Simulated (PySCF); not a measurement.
# C₂H₆Cl₃Si₂ (doublet): what the fields show

```xyz
13

Si    2.5090    0.9926   -0.1864
C     0.7635    0.5068   -0.7792
Si   -0.2502   -0.3967    0.5407
Cl    0.4822   -2.2429    0.8492
C    -2.0516   -0.6234   -0.1195
Cl   -3.0440   -1.4820    1.0825
Cl   -2.7629    0.9729   -0.4359
H     3.3181   -0.1586    0.1888
H     2.4598    2.0236    0.8433
H     0.8481   -0.1271   -1.6635
H     0.2316    1.4034   -1.0947
H    -0.3727    0.3189    1.8048
H    -2.1352   -1.1869   -1.0479
```

Geometry: GFN2-xTB.

These are results of UKS B3LYP, pcH-1 on C Cl H Si, non-relativistic, mean-field spin-orbit, GIAO (PySCF 2.14.0, density-fitted response routines), not measurements.

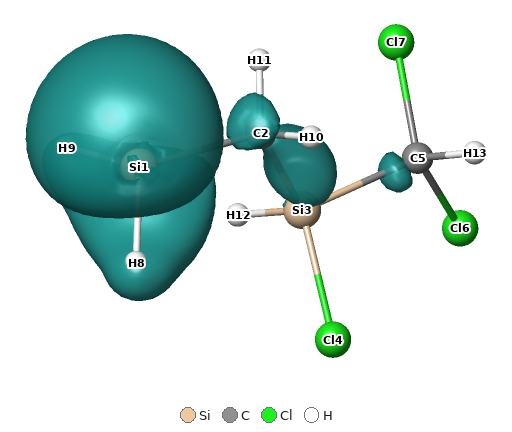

Figure 1. Isosurface of the spin density at +0.015 e/Å³ (teal), seen at an oblique angle.

> Where is the unpaired spin?

The unpaired spin (1 electron) lies mostly on Si1 (about 0.8), in electrons by Hirshfeld's partition.

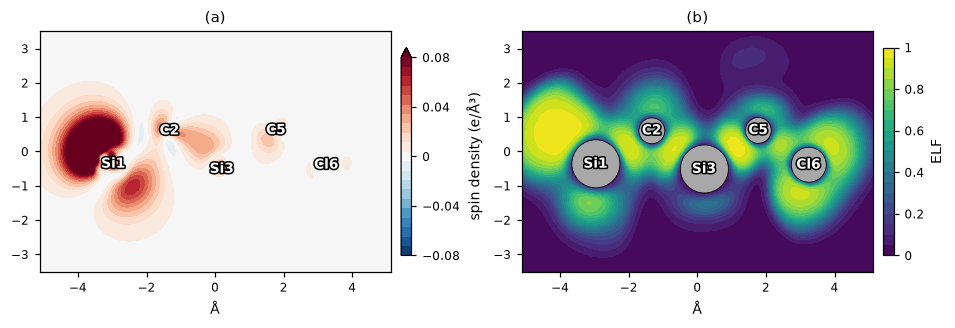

Figure 2. (a) spin density; (b) electron localisation function on the plane of atoms Si3, C5 and Cl6. Grey discs cover the atomic cores in the ELF map.

> Read the bonding off the picture.

- Atoms in the plane: Si, C and Cl.
- C–Cl (1.78 Å): the ELF peaks at about 0.90 between the atoms; localised, covalent bonding.
- C–Si (1.89 Å): the ELF peaks at about 0.95 between the atoms: a covalent bond.
- The ELF also peaks beside Cl6 and Si1, away from the bonds: non-bonding electrons, paired or unpaired.

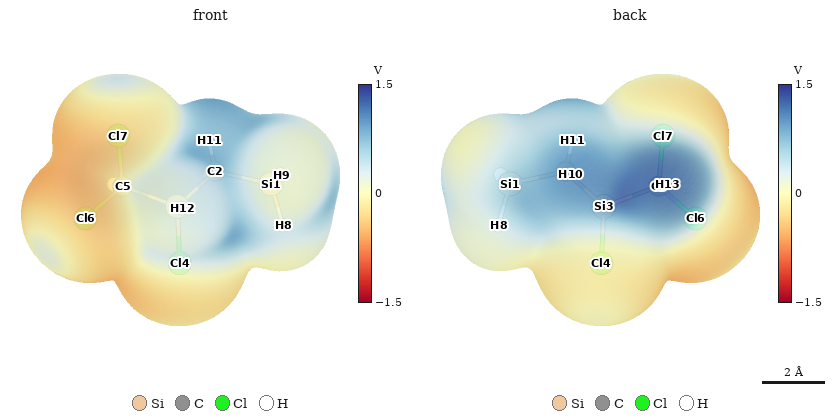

Figure 3. The electrostatic potential painted on the density surface at 0.001 e/bohr³, seen from the front and from behind; red is negative and blue positive.

> Describe the electrostatic potential map.

The most negative region (about −0.6 V) lies over Cl6 and Cl7, the most positive (about +1.2 V) over Si3 and H13. Cl6 shows a σ-hole: about +0.2 V at the tip opposite its bond, against about −0.4 V on its flanks. Cl7 shows a σ-hole: about +0.3 V at the tip opposite its bond, against about −0.1 V on its flanks.

Cost: the PySCF run behind this (13 atoms in its input) took 90 s on one thread of Arm Neoverse V2, with a peak memory of 1.1 GiB. The host was shared, so the time is rough.
